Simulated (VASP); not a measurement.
**Band-structure run, with input and output: HfSi₂B₄ (part 1 of 4)**

The run: band-structure run of HfSi₂B₄ (14 atoms in the cell). Method and program: Kohn-Sham DFT of a periodic cell, PBE, spin-orbit coupling, VASP PAW PBE potentials, recommended, no spin polarisation (VASP 6.6.1).

The structure was built on a prototype by a generator; it need not be a known phase.

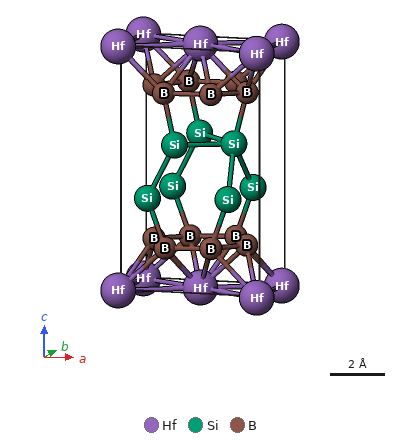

The structure (ball-and-stick view of the cell of the calculation, seen slightly off an axis). An atom can appear more than once, as a periodic image.

INCAR
```
SYSTEM = HfSi2B4
  PREC = Accurate
  ENCUT = 520
  EDIFF = 1E-6
  ISMEAR = 0
  SIGMA = 0.1
  LREAL = .FALSE.
  LASPH = .TRUE.
  NELM = 80
  ALGO = Normal
  ISIF = 2
  LWAVE = .FALSE.
  LCHARG = .FALSE.
  MAGMOM = 0 0 0 0 0 0 0 0 0 0 0 0 0 0 0 0 0 0 0 0 0 0 0 0 0 0 0 0 0 0 0 0 0 0 0 0 0 0 0 0 0 0
  LORBIT = 11
  LSORBIT = .TRUE.
  GGA_COMPAT = .FALSE.
  LMAXMIX = 4
  GGA = PE
  KPAR = 8
```

KPOINTS
```
Automatic mesh
0
G
  4 7 4
  0 0 0
```

KPOINTS_OPT
```
path GYHCEM1AXH1,MDZ,YD
15
line-mode
reciprocal
 0.0000000000  0.0000000000  0.0000000000  G
 0.0000000000  0.0000000000  0.5000000000  Y

 0.0000000000  0.0000000000  0.5000000000  Y
-0.4992230316  0.0000000000  0.5022466673  H

-0.4992230316  0.0000000000  0.5022466673  H
-0.5000000000  0.0000000000  0.5000000000  C

-0.5000000000  0.0000000000  0.5000000000  C
-0.5000000000  0.5000000000  0.5000000000  E

-0.5000000000  0.5000000000  0.5000000000  E
-0.5007769684  0.5000000000  0.4977533327  M1

-0.5007769684  0.5000000000  0.4977533327  M1
-0.5000000000  0.5000000000  0.0000000000  A

-0.5000000000  0.5000000000  0.0000000000  A
-0.5000000000  0.0000000000  0.0000000000  X

-0.5000000000  0.0000000000  0.0000000000  X
-0.5007769684  0.0000000000  0.4977533327  H1

-0.4992230316  0.5000000000  0.5022466673  M
 0.0000000000  0.5000000000  0.5000000000  D

 0.0000000000  0.5000000000  0.5000000000  D
 0.0000000000  0.5000000000  0.0000000000  Z

 0.0000000000  0.0000000000  0.5000000000  Y
 0.0000000000  0.5000000000  0.5000000000  D
```

POSCAR
```
HfSi2B4
1.0
    5.4787120000      0.0000000000      0.0000000000
    0.0000000000      3.1037410000      0.0000000000
   -0.0246560000      0.0000000000      9.3026020000
Hf Si B
2 4 8
Direct
    0.9795550000      0.0000000000      0.9946360000
    0.4819550000      0.5000000000      0.9968530000
    0.1911440000      0.0000000000      0.3787240000
    0.7722040000      0.0000000000      0.3907590000
    0.7242270000      0.5000000000      0.5931880000
    0.3866720000      0.0000000000      0.6025190000
    0.1476890000      0.5000000000      0.8175030000
    0.6475440000      0.0000000000      0.8180600000
    0.3071570000      0.0000000000      0.8129000000
    0.8179820000      0.5000000000      0.8063900000
    0.3180110000      0.0000000000      0.1785970000
    0.8158190000      0.5000000000      0.1805040000
    0.1479730000      0.5000000000      0.1885490000
    0.6485410000      0.0000000000      0.1864570000
```

Launch command:
```bash
cat potpaw_PBE.64/Hf_pv/POTCAR potpaw_PBE.64/Si/POTCAR potpaw_PBE.64/B/POTCAR > POTCAR
mpirun -np 8 vasp_ncl > vasp.out
```

OSZICAR
```
N       E                     dE             d eps       ncg     rms          rms(c)
DAV:   1     0.223776161828E+03    0.22378E+03   -0.28499E+04  9736   0.144E+03
DAV:   2    -0.880117777951E+02   -0.31179E+03   -0.30003E+03 11684   0.312E+02
DAV:   3    -0.107561483558E+03   -0.19550E+02   -0.19073E+02 12104   0.618E+01
DAV:   4    -0.108037533578E+03   -0.47605E+00   -0.47205E+00 11944   0.996E+00
DAV:   5    -0.108048434818E+03   -0.10901E-01   -0.10879E-01 11784   0.143E+00    0.896E+01
DAV:   6    -0.991164665831E+02    0.89320E+01   -0.22724E+01 11176   0.208E+01    0.565E+01
DAV:   7    -0.990786647444E+02    0.37802E-01   -0.11207E+01 11624   0.124E+01    0.302E+01
DAV:   8    -0.990182606017E+02    0.60404E-01   -0.54002E-01 11904   0.342E+00    0.616E+00
DAV:   9    -0.988850724837E+02    0.13319E+00   -0.80870E-01 11000   0.351E+00    0.269E+00
DAV:  10    -0.988742300734E+02    0.10842E-01   -0.10013E-01 11444   0.146E+00    0.869E-01
DAV:  11    -0.988742240640E+02    0.60093E-05   -0.14536E-02 11536   0.532E-01    0.640E-01
DAV:  12    -0.988740695152E+02    0.15455E-03   -0.22079E-03 11408   0.195E-01    0.106E-01
DAV:  13    -0.988740531063E+02    0.16409E-04   -0.19255E-04 11584   0.626E-02    0.952E-02
DAV:  14    -0.988740414235E+02    0.11683E-04   -0.41566E-05 11460   0.277E-02    0.150E-02
DAV:  15    -0.988740423705E+02   -0.94701E-06   -0.10351E-05 11796   0.134E-02    0.148E-02
DAV:  16    -0.988740429720E+02   -0.60152E-06   -0.13935E-06  7984   0.531E-03
   1 F= -.98874043E+02 E0= -.98868492E+02  d E =-.111022E-01  mag=     0.0000     0.0000     0.0000
       N       E                     dE             ncg
DAV:   1     0.915545980260E+04   -0.43309E+05     9816
DAV:   2    -0.105447386359E+05   -0.19700E+05    11728
DAV:   3    -0.118951475263E+05   -0.13504E+04    12408
DAV:   4    -0.119336084434E+05   -0.38461E+02    12024
DAV:   5    -0.119346236110E+05   -0.10152E+01    12064
DAV:   6    -0.119346618488E+05   -0.38238E-01    12256
DAV:   7    -0.119346632010E+05   -0.13521E-02    12184
DAV:   8    -0.119346632548E+05   -0.53853E-04    10444
DAV:   9    -0.119346632574E+05   -0.25399E-05     8176
DAV:  10    -0.119346632576E+05   -0.27805E-06     7272
       N       E                     dE             ncg
DAV:   1     0.759678599906E+04   -0.10434E+06     9912
DAV:   2    -0.113771093949E+05   -0.18974E+05    11608
DAV:   3    -0.126283796345E+05   -0.12513E+04    12112
DAV:   4    -0.126612392311E+05   -0.32860E+02    11728
DAV:   5    -0.126619865933E+05   -0.74736E+00    11548
DAV:   6    -0.126620144677E+05   -0.27874E-01    11776
DAV:   7    -0.126620154911E+05   -0.10234E-02    11540
DAV:   8    -0.126620155400E+05   -0.48905E-04     9920
DAV:   9    -0.126620155426E+05   -0.25969E-05     7476
DAV:  10    -0.126620155429E+05   -0.27973E-06     6872
       N       E                     dE             ncg
DAV:   1     0.375928159810E+05   -0.61634E+05     5688
DAV:   2     0.268326667287E+05   -0.10760E+05     6736
DAV:   3     0.261687726450E+05   -0.66389E+03     6848
DAV:   4     0.261520073302E+05   -0.16765E+02     6720
DAV:   5     0.261516451939E+05   -0.36214E+00     6616
DAV:   6     0.261516330681E+05   -0.12126E-01     6756
DAV:   7     0.261516325723E+05   -0.49578E-03     6668
DAV:   8     0.261516325518E+05   -0.20454E-04     5504
DAV:   9     0.261516325508E+05   -0.10096E-05     4500
DAV:  10     0.261516325507E+05   -0.12409E-06     3944
```

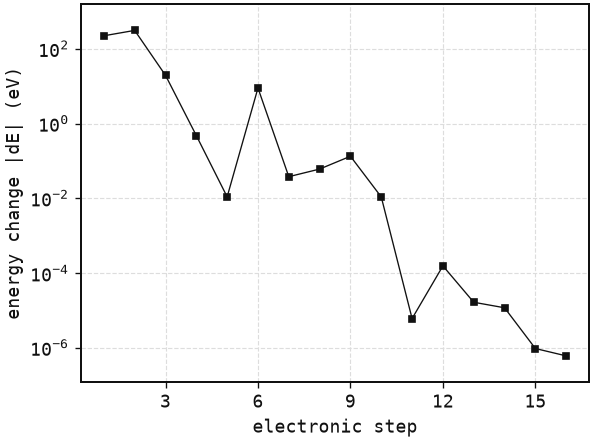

Convergence of the self-consistent field: energy change |dE| against the electronic step. It takes 16 electronic steps. The density is held fixed in the first few steps, and dE rises again when its update begins.

Parts of OUTCAR
```
SYSTEM = HfSi2B4
   PREC = Accurate
   ENCUT = 520
   EDIFF = 1E-6
   ISMEAR = 0
   LREAL = .FALSE.
   LASPH = .TRUE.
   NELM = 80
   ISIF = 2
   LORBIT = 11
   LSORBIT = .TRUE.
   GGA = PE

 ion  position               nearest neighbor table
   1  0.980  0.000  0.995-   7 2.45   7 2.45   8 2.45   9 2.47  12 2.49  12 2.49  10 2.50  10 2.50
                            11 2.52  14 2.55  13 2.55  13 2.55   2 3.14   2 3.14   2 3.16   2 3.16
   2  0.482  0.500  0.997-   8 2.45   8 2.45  11 2.47  11 2.47   7 2.47   9 2.50   9 2.50  12 2.50
                            14 2.52  14 2.52  13 2.56  10 2.56   1 3.14   1 3.14   1 3.16   1 3.16
   3  0.191  0.000  0.379-  11 1.99   4 2.30   6 2.34  13 2.36  13 2.36
   4  0.772  0.000  0.391-  14 2.02   3 2.30   5 2.45   5 2.45  12 2.51  12 2.51   6 2.89
   5  0.724  0.500  0.593-  10 2.05   6 2.42   6 2.42   4 2.45   4 2.45   8 2.64   8 2.64
   6  0.387  0.000  0.603-   9 2.01   3 2.34   5 2.42   5 2.42   8 2.46   4 2.89
   7  0.148  0.500  0.818-   9 1.78   9 1.78  10 1.81   1 2.45   1 2.45   2 2.47
   8  0.648  0.000  0.818-  10 1.81  10 1.81   9 1.87   1 2.45   2 2.45   2 2.45   6 2.46   5 2.64
                             5 2.64
   9  0.307  0.000  0.813-   7 1.78   7 1.78   8 1.87   6 2.01   1 2.47   2 2.50   2 2.50
  10  0.818  0.500  0.806-   7 1.81   8 1.81   8 1.81   5 2.05   1 2.50   1 2.50   2 2.56
  11  0.318  0.000  0.179-  14 1.81  13 1.81  13 1.81   3 1.99   2 2.47   2 2.47   1 2.52
  12  0.816  0.500  0.181-  14 1.80  14 1.80  13 1.82   1 2.49   1 2.49   2 2.50   4 2.51   4 2.51

  13  0.148  0.500  0.189-  11 1.81  11 1.81  12 1.82   3 2.36   3 2.36   1 2.55   1 2.55   2 2.56

  14  0.649  0.000  0.186-  12 1.80  12 1.80  11 1.81   4 2.02   2 2.52   2 2.52   1 2.55

  LATTYP: Found a simple monoclinic cell.
 ALAT       =     5.4787120000
 B/A-ratio  =     0.5665092452
 C/A-ratio  =     1.6979601546
 COS(beta)  =    -0.0026504319

  Lattice vectors:

 A1 = (   5.4787120000,   0.0000000000,   0.0000000000)
 A2 = (   0.0000000000,   3.1037410000,   0.0000000000)
 A3 = (  -0.0246560000,   0.0000000000,   9.3026020000)

Analysis of symmetry for initial positions (statically):
=====================================================================
 Subroutine PRICEL returns:
 Original cell was already a primitive cell.

 Routine SETGRP: Setting up the symmetry group for a
 simple monoclinic supercell.

 Subroutine GETGRP returns: Found  2 space group operations
 (whereof  2 operations were pure point group operations)
 out of a pool of  4 trial point group operations.

The static configuration has the point symmetry C_1h.

Analysis of symmetry for dynamics (positions and initial velocities):
=====================================================================
 Subroutine PRICEL returns:
 Original cell was already a primitive cell.

 Routine SETGRP: Setting up the symmetry group for a
 simple monoclinic supercell.

 Subroutine GETGRP returns: Found  2 space group operations
 (whereof  2 operations were pure point group operations)
 out of a pool of  4 trial point group operations.

The dynamic configuration has the point symmetry C_1h.

Analysis of structural, dynamic, and magnetic symmetry:
=====================================================================
 Subroutine PRICEL returns:
 Original cell was already a primitive cell.

 Routine SETGRP: Setting up the symmetry group for a
 simple monoclinic supercell.

 Subroutine GETGRP returns: Found  2 space group operations
 (whereof  2 operations were pure point group operations)
 out of a pool of  4 trial point group operations.

The overall configuration has the point symmetry C_1h.

 Subroutine INISYM returns: Found  2 space group operations
 (whereof  2 operations are pure point group operations),
 and found     1 'primitive' translations

----------------------------------------------------------------------------------------

                                     Primitive cell

  volume of cell :     158.1861

  direct lattice vectors                    reciprocal lattice vectors
     5.478712000  0.000000000  0.000000000     0.182524652  0.000000000  0.000483771
     0.000000000  3.103741000  0.000000000     0.000000000  0.322191832  0.000000000
    -0.024656000  0.000000000  9.302602000     0.000000000  0.000000000  0.107496806

  length of vectors
     5.478712000  3.103741000  9.302634675     0.182525293  0.322191832  0.107496806

  position of ions in fractional coordinates (direct lattice)
     0.979555000  0.000000000  0.994636000
     0.481955000  0.500000000  0.996853000
     0.191144000  0.000000000  0.378724000
     0.772204000  0.000000000  0.390759000
     0.724227000  0.500000000  0.593188000
     0.386672000  0.000000000  0.602519000
     0.147689000  0.500000000  0.817503000
     0.647544000  0.000000000  0.818060000
     0.307157000  0.000000000  0.812900000
     0.817982000  0.500000000  0.806390000
     0.318011000  0.000000000  0.178597000
     0.815819000  0.500000000  0.180504000
     0.147973000  0.500000000  0.188549000
     0.648541000  0.000000000  0.186457000

  ion indices of the primitive-cell ions
   primitive index   ion index
                 1           1
                 2           2
                 3           3
                 4           4
                 5           5
                 6           6
                 7           7
                 8           8
                 9           9
                10          10
                11          11
                12          12
                13          13
                14          14

----------------------------------------------------------------------------------------

 KPOINTS: Automatic mesh

Automatic generation of k-mesh.
 Grid dimensions read from file:
 generate k-points for:    4    7    4

 Generating k-lattice:

  Cartesian coordinates                     Fractional coordinates (reciprocal lattice)
     0.045631163  0.000000000  0.000120943     0.250000000  0.000000000  0.000000000
     0.000000000  0.046027405  0.000000000     0.000000000  0.142857143  0.000000000
     0.000000000  0.000000000  0.026874201     0.000000000  0.000000000  0.250000000

  Length of vectors
     0.045631323  0.046027405  0.026874201

  Shift w.r.t. Gamma in fractional coordinates (k-lattice)
     0.000000000  0.000000000  0.000000000

 Subroutine IBZKPT returns following result:
 ===========================================

 Found     64 irreducible k-points:

 Following reciprocal coordinates:
            Coordinates               Weight
  0.000000  0.000000  0.000000      1.000000
  0.250000  0.000000  0.000000      1.000000
 -0.250000  0.000000 -0.000000      1.000000
  0.500000  0.000000  0.000000      1.000000
  0.000000  0.142857  0.000000      2.000000
  0.250000  0.142857  0.000000      2.000000
 -0.250000 -0.142857 -0.000000      2.000000
  0.500000  0.142857  0.000000      2.000000
  0.000000  0.285714  0.000000      2.000000
  0.250000  0.285714  0.000000      2.000000
 -0.250000 -0.285714 -0.000000      2.000000
  0.500000  0.285714  0.000000      2.000000
  0.000000  0.428571  0.000000      2.000000
  0.250000  0.428571  0.000000      2.000000
 -0.250000 -0.428571 -0.000000      2.000000
  0.500000  0.428571  0.000000      2.000000
  0.000000  0.000000  0.250000      1.000000
  0.000000  0.000000 -0.250000      1.000000
  0.250000  0.000000  0.250000      1.000000
 -0.250000  0.000000 -0.250000      1.000000
  0.500000  0.000000  0.250000      1.000000
  0.500000  0.000000 -0.250000      1.000000
 -0.250000  0.000000  0.250000      1.000000
  0.250000  0.000000 -0.250000      1.000000
 [... further k-points ...]
   k-points           NKPTS =     64   k-points in BZ     NKDIM =     64   number of bands    NBANDS=     76
   number of dos      NEDOS =    301   number of ions     NIONS =     14
   total plane-waves  NPLWV =  70560
   dimension x,y,z NGX =    42 NGY =   24 NGZ =   70
   dimension x,y,z NGXF=    84 NGYF=   48 NGZF=  140
   ions per type =               2   4   8
   NGX,Y,Z   is equivalent  to a cutoff of  12.74, 12.86, 12.51 a.u.
   NGXF,Y,Z  is equivalent  to a cutoff of  25.49, 25.71, 25.02 a.u.
 SYSTEM =  HfSi2B4
   PREC   = accura    normal or accurate (medium, high low for compatibility)
   ISTART =      0    job   : 0-new  1-cont  2-samecut
   ICHARG =      2    charge: 1-file 2-atom 10-const
   ISPIN  =      1    spin polarized calculation?
   LNONCOLLINEAR =      T non collinear calculations
   LSORBIT =      T    spin-orbit coupling
   LASPH  =      T    aspherical Exc in radial PAW
   ENCUT  =  520.0 eV  38.22 Ry    6.18 a.u.  10.19  5.77 17.30*2*pi/ulx,y,z
   NELM   =     80;   NELMIN=  2; NELMDL= -5     # of ELM steps
   EDIFF  = 0.1E-05   stopping-criterion for ELM
   LREAL  =      F    real-space projection
   EDIFFG = 0.1E-04   stopping-criterion for IOM
   NSW    =      0    number of steps for IOM
   IBRION =     -1    ionic relax: 0-MD 1-quasi-New 2-CG
   NFREE  =      0    steps in history (QN), initial steepest desc. (CG)
   ISIF   =      2    stress and relaxation
   ISYM   =      2    0-nonsym 1-usesym 2-fastsym
   POTIM  = 0.5000    time-step for ionic-motion
   TEBEG  =    0.0;   TEEND  =   0.0 temperature during run
   PSTRESS=    0.0 pullay stress
   NELECT =      60.0000    total number of electrons
   NUPDOWN=      -1.0000    fix difference up-down
   EMIN   =  10.00;   EMAX   =-10.00  energy-range for DOS
   EFERMI =   0.00;   METHOD = LEGACY
   ISMEAR =     0;   SIGMA  =   0.10  broadening in eV -4-tet -1-fermi 0-gaus
   EFERMI_NEDOS =   21; number of points for ismear=-14 and -15
   IALGO  =     38    algorithm
   IMIX   =      4    mixing-type and parameters
     AMIX     =   0.40;   BMIX     =  1.00
     AMIX_MAG =   1.60;   BMIX_MAG =  1.00
  volume/ion in A,a.u.               =      11.30        76.25
  Fermi-wavevector in a.u.,A,eV,Ry     =   1.185048  2.239415 19.107175  1.404338
  Thomas-Fermi vector in A             =   2.321249
   LORBIT       =     11    0 simple, 1 ext, 2 COOP (PROOUT), +10 PAW based schemes
   GGA     = PE    functional components
   LHFCALC =     F    Hartree Fock is set to
   AEXX    =    0.0000 exact exchange contribution
   IVDW    =     0    specifies the selected vdW correction
   LEPSILON=     F    determine dielectric tensor
   LRPA    =     F    only Hartree local field effects (RPA)
 Gauss-broadening in eV      SIGMA  =   0.10
  energy-cutoff  :      520.00
  volume of cell :      158.19
 maximum number of plane-waves:      8568
 NGX is ok and might be reduce to    42
   NGX = 21   NGY = 11   NGZ = 35

 number of electron      60.0000001 magnetization      -0.0000000      0.0000863     -0.0000000

 number of electron      60.0000001 magnetization       0.0000000      0.0000037     -0.0000000

 number of electron      60.0000001 magnetization       0.0000000      0.0000010      0.0000000

 Free energy of the ion-electron system (eV)
  ---------------------------------------------------
  ext. energy  EPLUGINS =         0.00000000
  ---------------------------------------------------
  free energy    TOTEN  =       -98.87404297 eV

  energy without entropy =      -98.86294080  energy(sigma->0) =      -98.86849189

 E-fermi :   7.3256     XC(G=0): -11.3759     alpha+bet :-15.0517

 val. band max:        7.3208284097   @ k =   0.5000   0.2857   0.0000
 cond. band min:       7.3258841627   @ k =   0.5000   0.1429   0.0000
 fundamental gap:      0.0050557530
 Fermi energy:         7.3256466892
```

Time and hardware: the PBE band structure with spin-orbit coupling behind this (14 atoms in its input) needed 7.6 min (wall time) on 8 MPI ranks of Intel Xeon 6975P-C (Granite Rapids). The host was shared, so the time is rough.
